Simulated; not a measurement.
## Geometry relaxation of CH3OSSi (charge −1) (part 2 of 2)

The same run, continued: CH3OSSi, charge −1; RKS PBE0-D4/def2-TZVPD.

Geometry of the input (Å):
```
C  -0.0691  -0.4677  -0.5699
Si 1.4513  -1.1342  -0.1434
O  2.7768  -1.4586  0.6371
S  -1.4886  2.2187  0.3742
H  -2.0564  1.5091  1.3910
H  -0.4140  0.5711  -0.1606
H  -0.6352  -0.9015  -1.4076
```

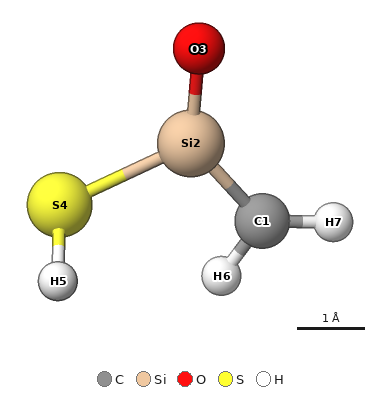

*The geometry at step 19 of the log (ball-and-stick view, seen at a tilt; atoms are numbered from 1 in the order of the input).*

Trajectory as extended XYZ, continued:
```
7
Properties=species:S:1:pos:R:3:forces:R:3 step=7 energy=-21836.82153
C    -0.0977   -0.5335   -0.5919    0.0046   0.0336   0.0067
Si    1.4386   -1.0195   -0.0981    0.0054  -0.0220   0.0149
O     2.7157   -1.4309    0.6288   -0.0468   0.0312  -0.0263
S    -1.4247    2.2571    0.4541    0.0013  -0.0131   0.0212
H    -2.0368    1.5461    1.4180    0.0072   0.0123  -0.0166
H    -0.4665    0.4862   -0.2215    0.0119  -0.0414  -0.0120
H    -0.5639   -0.9687   -1.4685    0.0163  -0.0007   0.0121
7
Properties=species:S:1:pos:R:3:forces:R:3 step=8 energy=-21836.82063 accepted=F
C    -0.1012   -0.5381   -0.6035    0.0152  -0.0045  -0.0432
Si    1.4231   -1.0395   -0.0915    0.0721   0.0767   0.0461
O     2.7148   -1.3998    0.6378   -0.0913  -0.0205  -0.0407
S    -1.4128    2.2608    0.4663    0.0161  -0.0247  -0.0022
H    -2.0297    1.5462    1.4240    0.0034   0.0036  -0.0104
H    -0.4669    0.4801   -0.2297   -0.0032  -0.0215   0.0222
H    -0.5625   -0.9728   -1.4826   -0.0124  -0.0091   0.0282
7
Properties=species:S:1:pos:R:3:forces:R:3 step=9 energy=-21836.82217
C    -0.0964   -0.5309   -0.6051    0.0125  -0.0035   0.0053
Si    1.4305   -1.0204   -0.0929    0.0077  -0.0046   0.0151
O     2.7106   -1.4170    0.6353   -0.0167   0.0122  -0.0120
S    -1.4136    2.2575    0.4635    0.0021  -0.0090   0.0170
H    -2.0317    1.5441    1.4216    0.0053   0.0091  -0.0130
H    -0.4697    0.4822   -0.2290   -0.0064   0.0026  -0.0005
H    -0.5649   -0.9786   -1.4727   -0.0046  -0.0068  -0.0119
7
Properties=species:S:1:pos:R:3:forces:R:3 step=10 energy=-21836.82294
C    -0.1044   -0.5417   -0.6304    0.0259  -0.0610  -0.0233
Si    1.4152   -1.0097   -0.0812    0.0430   0.0111   0.0358
O     2.6991   -1.3809    0.6544   -0.0566   0.0096  -0.0325
S    -1.3763    2.2595    0.4909   -0.0115  -0.0208   0.0278
H    -2.0193    1.5518    1.4378    0.0149   0.0181  -0.0256
H    -0.4939    0.4594   -0.2500   -0.0095   0.0532   0.0239
H    -0.5556   -1.0014   -1.5007   -0.0062  -0.0102  -0.0062
7
Properties=species:S:1:pos:R:3:forces:R:3 step=11 energy=-21836.82356
C    -0.1081   -0.5463   -0.6574    0.0149  -0.0608  -0.0270
Si    1.4017   -0.9977   -0.0713    0.0433   0.0218   0.0500
O     2.6858   -1.3501    0.6726   -0.0637   0.0075  -0.0432
S    -1.3404    2.2622    0.5211   -0.0186  -0.0344   0.0333
H    -2.0103    1.5514    1.4477    0.0245   0.0255  -0.0349
H    -0.5105    0.4480   -0.2744    0.0001   0.0350   0.0154
H    -0.5534   -1.0306   -1.5176   -0.0007   0.0053   0.0064
7
Properties=species:S:1:pos:R:3:forces:R:3 step=12 energy=-21836.82591
C    -0.1282   -0.5665   -0.7075    0.0282  -0.0592  -0.0383
Si    1.3644   -0.9643   -0.0438    0.0282   0.0818   0.0530
O     2.6527   -1.2730    0.7115   -0.0970  -0.0089  -0.0563
S    -1.2507    2.2611    0.5847   -0.0617  -0.0860   0.0907
H    -1.9803    1.5472    1.4681    0.0773   0.0730  -0.0890
H    -0.5517    0.4182   -0.3278    0.0173  -0.0268  -0.0061
H    -0.5414   -1.0858   -1.5645    0.0078   0.0260   0.0460
7
Properties=species:S:1:pos:R:3:forces:R:3 step=13 energy=-21836.84290
C    -0.1540   -0.5945   -0.7939    0.1323  -0.1345  -0.0374
Si    1.3038   -0.9040   -0.0021   -0.0742   0.2913   0.1305
O     2.5907   -1.1529    0.7807   -0.2387  -0.0430  -0.1750
S    -1.1138    2.2493    0.6808   -0.1563  -0.2325   0.2362
H    -1.9237    1.5487    1.5179    0.2271   0.1841  -0.2177
H    -0.6222    0.3664   -0.4254    0.0704  -0.1473  -0.0671
H    -0.5159   -1.1760   -1.6374    0.0395   0.0820   0.1305
7
Properties=species:S:1:pos:R:3:forces:R:3 step=14 energy=-21836.95093
C    -0.1890   -0.6278   -0.8694    0.3495  -0.3135  -0.0063
Si    1.2203   -0.7997    0.0506   -0.3128   0.6933   0.2598
O     2.5025   -1.0292    0.8436   -0.1675  -0.1424  -0.1816
S    -0.9491    2.2008    0.7756   -0.2052  -0.3906   0.4352
H    -1.8537    1.5547    1.5774    0.4479   0.2681  -0.3572
H    -0.7054    0.2985   -0.5561   -0.0642  -0.0536  -0.0853
H    -0.4609   -1.2604   -1.7009   -0.0476  -0.0613  -0.0646
7
Properties=species:S:1:pos:R:3:forces:R:3 step=15 energy=-21837.22738
C    -0.2101   -0.6511   -0.9367    0.3388  -0.4621  -0.1540
Si    1.1293   -0.6618    0.1208   -1.0185   1.0421   0.0367
O     2.4146   -0.9339    0.8885    0.0883  -0.1673  -0.0213
S    -0.7847    2.1477    0.8668   -0.1589  -0.7096   0.5300
H    -1.7809    1.5552    1.6185    0.6989   0.2956  -0.4616
H    -0.8100    0.2330   -0.6775   -0.0127  -0.3053  -0.3032
H    -0.3935   -1.3522   -1.7595    0.0641   0.3066   0.3733
7
Properties=species:S:1:pos:R:3:forces:R:3 step=16 energy=-21837.66127
C    -0.2365   -0.6715   -0.9423    0.2770   0.1490   0.3830
Si    1.0397   -0.5200    0.1682   -1.0737   1.2867   0.3223
O     2.3317   -0.8693    0.8953    0.1752  -0.0929   0.1044
S    -0.6360    2.0278    0.9055   -0.0094  -0.8401   0.5546
H    -1.7213    1.5409    1.6209    0.9164   0.1572  -0.5156
H    -0.8711    0.1930   -0.7865   -0.2320  -0.1249  -0.2928
H    -0.3418   -1.3640   -1.7403   -0.0536  -0.5350  -0.5559
7
Properties=species:S:1:pos:R:3:forces:R:3 step=17 energy=-21838.24067
C    -0.2487   -0.6751   -0.9491    0.1988  -0.2831  -0.2173
Si    0.9462   -0.3680    0.2454   -1.3903   1.0554  -0.0201
O     2.2584   -0.8081    0.9007    0.0078   0.1651   0.1957
S    -0.4998    1.9163    0.9480    0.3823  -0.8796   0.3815
H    -1.6481    1.5185    1.6039    0.8890  -0.1133  -0.4181
H    -0.9340    0.1623   -0.8630   -0.2271  -0.2706  -0.4220
H    -0.3092   -1.4089   -1.7652    0.1396   0.3262   0.5003
7
Properties=species:S:1:pos:R:3:forces:R:3 step=18 energy=-21838.89404
C    -0.2746   -0.6848   -0.9646    0.0501   0.5596   0.4253
Si    0.8296   -0.2556    0.2868   -1.3354   0.9146  -0.1561
O     2.1508   -0.6992    0.9236    0.1565   0.1464   0.3081
S    -0.3363    1.8323    1.0142    0.4012  -0.8702   0.2201
H    -1.5299    1.4518    1.5777    0.7802  -0.1979  -0.3753
H    -1.0078    0.1207   -0.9739   -0.1472  -0.3364  -0.4051
H    -0.2672   -1.4283   -1.7431    0.0947  -0.2162  -0.0172
7
Properties=species:S:1:pos:R:3:forces:R:3 step=19 energy=-21839.24910
C    -0.2916   -0.6492   -0.9491   -0.3549   0.2267  -0.2465
Si    0.7361   -0.1427    0.3245   -0.0537  -0.6641  -0.2984
O     2.0656   -0.6163    0.9438    0.0539   0.2207   0.2326
S    -0.1986    1.6947    1.0263   -0.2317   0.8490   0.7703
H    -1.4268    1.3782    1.5274    0.5848  -0.3019  -0.3286
H    -1.0720    0.1041   -1.0535   -0.1000  -0.2632  -0.3369
H    -0.2478   -1.4320   -1.6987    0.1017  -0.0672   0.2076
7
Properties=species:S:1:pos:R:3:forces:R:3 step=20 energy=-21839.42340
C    -0.3360   -0.6207   -0.9723    0.1157   0.2189   0.2145
Si    0.6984   -0.1202    0.3332   -0.1830   0.1578  -0.4204
O     2.0181   -0.5642    1.0006   -0.1098  -0.0450  -0.0663
S    -0.1107    1.8070    1.1287   -0.7365  -0.7202   0.3308
H    -1.3190    1.2275    1.4670    0.7905   0.4646  -0.2998
H    -1.1521    0.0701   -1.1802    0.0443  -0.1185  -0.0646
H    -0.2339   -1.4626   -1.6564    0.0788   0.0424   0.3058
7
Properties=species:S:1:pos:R:3:forces:R:3 step=21 energy=-21839.46770
C    -0.3585   -0.5754   -0.9717    0.2817   0.1049   0.2394
Si    0.7289   -0.0548    0.2683   -0.2546  -0.1162   0.2656
O     1.9956   -0.5940    0.9762   -0.1147   0.1379  -0.2760
S    -0.1173    1.7826    1.1838   -0.2723  -0.2273   0.1747
H    -1.3072    1.1824    1.4601    0.4169   0.2388  -0.2038
H    -1.1434    0.1018   -1.2872   -0.0386  -0.0565  -0.0660
H    -0.2333   -1.5056   -1.5087   -0.0183  -0.0816  -0.1339
7
Properties=species:S:1:pos:R:3:forces:R:3 step=22 energy=-21839.50268
C    -0.3603   -0.5741   -0.9500   -0.0102   0.0367  -0.0332
Si    0.7003   -0.0590    0.3117    0.2064  -0.3145  -0.0168
O     2.0111   -0.5995    0.9395   -0.2626   0.2167  -0.1599
S    -0.0899    1.7734    1.2314   -0.2744  -0.1465   0.2120
H    -1.3136    1.2103    1.3811    0.2656   0.2291  -0.1232
H    -1.1826    0.0669   -1.2628    0.0865  -0.0912   0.0335
H    -0.2002   -1.4809   -1.5302   -0.0113   0.0696   0.0876
7
Properties=species:S:1:pos:R:3:forces:R:3 step=23 energy=-21839.55181
C    -0.3702   -0.5657   -0.9207    0.0675  -0.1293  -0.0539
Si    0.7168   -0.0807    0.3275    0.0076   0.0138   0.0244
O     2.0618   -0.5885    0.8964   -0.1308   0.1146  -0.0806
S    -0.0800    1.7072    1.3446   -0.0807  -0.2083   0.0711
H    -1.3471    1.2700    1.1932    0.1394   0.1519  -0.0544
H    -1.2198    0.0509   -1.1976    0.0278  -0.0280   0.0257
H    -0.1968   -1.4563   -1.5228   -0.0307   0.0854   0.0677
7
Properties=species:S:1:pos:R:3:forces:R:3 step=24 energy=-21839.58651
C    -0.3752   -0.5852   -0.9228   -0.1580   0.1404   0.0022
Si    0.7021   -0.0979    0.3272    0.1040   0.0999   0.1410
O     2.0754   -0.5247    0.8850    0.0678  -0.1208  -0.1013
S    -0.0634    1.6015    1.4638   -0.0706  -0.0173   0.0328
H    -1.3285    1.3820    1.0765   -0.0725   0.1020  -0.0393
H    -1.2563    0.0093   -1.1612    0.0991  -0.1122   0.0451
H    -0.1894   -1.4481   -1.5477    0.0302  -0.0920  -0.0805
7
Properties=species:S:1:pos:R:3:forces:R:3 step=25 energy=-21839.61062
C    -0.3721   -0.5818   -0.9080    0.0368   0.0102   0.0513
Si    0.7037   -0.1080    0.3536    0.0002  -0.1096  -0.1180
O     2.0991   -0.5572    0.8371   -0.0206   0.0749   0.0348
S    -0.1065    1.5316    1.5479   -0.0406  -0.0020   0.0391
H    -1.3053    1.5236    0.9374    0.0645   0.0177   0.0088
H    -1.3277   -0.0885   -1.0484   -0.0148  -0.0088  -0.0383
H    -0.1263   -1.3829   -1.5988   -0.0255   0.0176   0.0224
7
Properties=species:S:1:pos:R:3:forces:R:3 step=26 energy=-21839.59119 accepted=F
C    -0.3812   -0.5899   -0.9034    0.0917  -0.0525   0.0226
Si    0.7078   -0.1036    0.3398    0.0046   0.0153  -0.0177
O     2.1274   -0.4946    0.8025   -0.0668  -0.0611   0.0501
S    -0.1494    1.4440    1.6218    0.1982   0.0967   0.0534
H    -1.2791    1.5645    0.9170   -0.1569  -0.0217  -0.0631
H    -1.2825   -0.0339   -1.1253   -0.1410  -0.0111   0.0655
H    -0.1782   -1.4496   -1.5318    0.0702   0.0343  -0.1107
7
Properties=species:S:1:pos:R:3:forces:R:3 step=27 energy=-21839.61402
C    -0.3752   -0.5888   -0.9085   -0.0014  -0.0299  -0.0325
Si    0.7014   -0.1153    0.3492   -0.0074   0.0047  -0.0006
O     2.1036   -0.5357    0.8373   -0.0030   0.0036   0.0002
S    -0.1169    1.4959    1.5785   -0.0033   0.0154   0.0228
H    -1.2852    1.5707    0.9191    0.0169  -0.0054  -0.0037
H    -1.3383   -0.1091   -1.0469    0.0002  -0.0017   0.0024
H    -0.1246   -1.3806   -1.6080   -0.0021   0.0133   0.0113
7
Properties=species:S:1:pos:R:3:forces:R:3 step=28 energy=-21839.61415
C    -0.3770   -0.5891   -0.9099   -0.0082  -0.0064  -0.0115
Si    0.6975   -0.1138    0.3492    0.0059   0.0038   0.0075
O     2.1004   -0.5354    0.8348   -0.0036   0.0023  -0.0011
S    -0.1148    1.4961    1.5851   -0.0122  -0.0013  -0.0037
H    -1.2802    1.5756    0.9209    0.0117   0.0022   0.0034
H    -1.3431   -0.1163   -1.0531    0.0095  -0.0016   0.0081
H    -0.1181   -1.3803   -1.6064   -0.0031   0.0010  -0.0026
7
Properties=species:S:1:pos:R:3:forces:R:3 step=29 energy=-21839.61420
C    -0.3770   -0.5898   -0.9085   -0.0018  -0.0175  -0.0194
Si    0.6970   -0.1163    0.3518    0.0118   0.0094  -0.0054
O     2.1022   -0.5341    0.8339   -0.0089   0.0004   0.0046
S    -0.1197    1.4909    1.5887    0.0191  -0.0048   0.0138
H    -1.2746    1.5824    0.9105   -0.0181   0.0020  -0.0101
H    -1.3463   -0.1213   -1.0435    0.0047  -0.0019   0.0036
H    -0.1169   -1.3749   -1.6122   -0.0067   0.0123   0.0129
7
Properties=species:S:1:pos:R:3:forces:R:3 step=30 energy=-21839.61424
C    -0.3763   -0.5908   -0.9099   -0.0058   0.0021  -0.0020
Si    0.6974   -0.1150    0.3500    0.0186  -0.0103   0.0027
O     2.1015   -0.5333    0.8352   -0.0093   0.0041  -0.0025
S    -0.1193    1.4893    1.5895   -0.0021   0.0041   0.0029
H    -1.2750    1.5847    0.9116   -0.0007  -0.0004  -0.0009
H    -1.3454   -0.1218   -1.0428   -0.0010  -0.0008  -0.0019
H    -0.1181   -1.3763   -1.6130    0.0004   0.0012   0.0017
7
Properties=species:S:1:pos:R:3:forces:R:3 step=31 energy=-21839.61425
C    -0.3765   -0.5904   -0.9096   -0.0008  -0.0015  -0.0022
Si    0.6978   -0.1153    0.3501    0.0006   0.0009   0.0014
O     2.1017   -0.5334    0.8352    0.0017  -0.0005   0.0005
S    -0.1195    1.4895    1.5895   -0.0003   0.0000  -0.0001
H    -1.2750    1.5839    0.9110   -0.0001   0.0000   0.0000
H    -1.3456   -0.1215   -1.0429   -0.0008   0.0002  -0.0003
H    -0.1182   -1.3760   -1.6125   -0.0004   0.0009   0.0007
```

Time and hardware: the PBE0-D4/def2-TZVPD run behind this (7 atoms in its input) needed 2.8 min of wall time on 2 threads of Arm Neoverse V1. Launch command: `dft run in.yaml --threads 2 --pin off --events-out ev --progress --plain --max-ram 4352MiB`. The host was shared, and the program was a development build.
